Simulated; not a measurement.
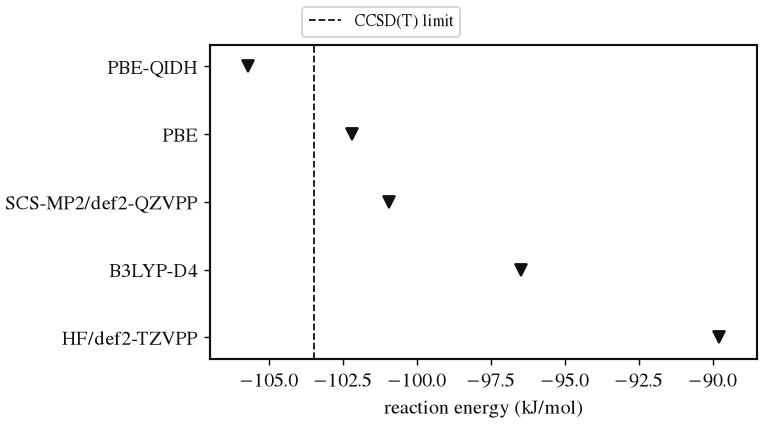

Electronic reaction energy of CH₃FGeO (C[O][Ge][F]) [singlet] + SiH₂O (O[SiH]) [singlet] → CH₄OSi (C[Si]O) [singlet] + GeHOF ([OH][Ge][F]) [singlet] (SMILES in brackets) at several levels (functionals in def2-TZVPP unless a basis is named), isolated molecules at PBE0-D4 triple-zeta geometries, minima by their frequencies, no zero-point or thermal terms. The line is frozen-core CCSD(T) at the basis limit (MP2 extrapolated from triple and quadruple zeta, plus CCSD(T) less MP2 in a smaller set). PBE-QIDH holds a correlation term that converges slowly with the basis, so part of the distance to the limit is basis error. No dispersion term is added to PBE-QIDH and PBE. The distance of SCS-MP2/def2-QZVPP to the limit includes basis error.

Question: What range do the values span, the line included?

Answer: From −105.7 kJ/mol (PBE-QIDH) to −89.8 kJ/mol (HF/def2-TZVPP).

Question: Give the values.

Answer:
| level | kJ/mol | less CCSD(T) limit |
| --- | --- | --- |
| PBE-QIDH | −105.7 | −2.2 |
| PBE | −102.2 | 1.3 |
| SCS-MP2/def2-QZVPP | −100.9 | 2.5 |
| B3LYP-D4 | −96.5 | 7.0 |
| HF/def2-TZVPP | −89.8 | 13.7 |
| CCSD(T) limit | −103.5 | 0.0 |

Caveats: no scalar relativity up to krypton; outer-core shells are correlated without core-valence functions, which makes the correlated values less sure; one conformer of each flexible molecule.
